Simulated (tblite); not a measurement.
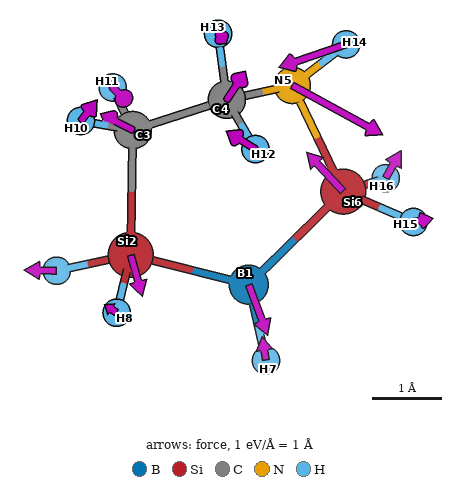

Starting geometry of C$_{2}$H$_{10}$BNSi$_{2}$ with the computed forces as purple arrows. The picture is a ball-and-stick view, seen from a free direction.

All numbers below come from GFN2-xTB geometry optimisation, gas phase (tblite). 

**Is this structure relaxed? If not, where do the atoms go?**

It isn't relaxed: the largest force vector, on the N atom, is 1.57 eV/Å. The final displacements have little in common with the starting forces (cosine between the two patterns 0.27). The energy falls by 9.03 kcal/mol in 95 geometry steps. An H atom moves most after the best rigid fit: 0.64 Å. By element the largest moves are H 0.64 Å, N 0.26 Å, Si 0.16 Å, B 0.16 Å, C 0.06 Å. Some distances before and after: N–Si 1.802 → 1.730 Å, H–N 1.044 → 1.007 Å, B–Si 1.925 → 1.956 Å, C–Si 1.887 → 1.915 Å. Bond angles that change, for instance: C–N–Si 112.3° → 124.6°, Si–N–H 106.7° → 116.9°, B–Si–H 109.9° → 119.1°. Among other motions, torsion angles change about B–Si by about 25°. Cost: 1 s on 1 thread of Arm Neoverse N1, with other jobs on the host.
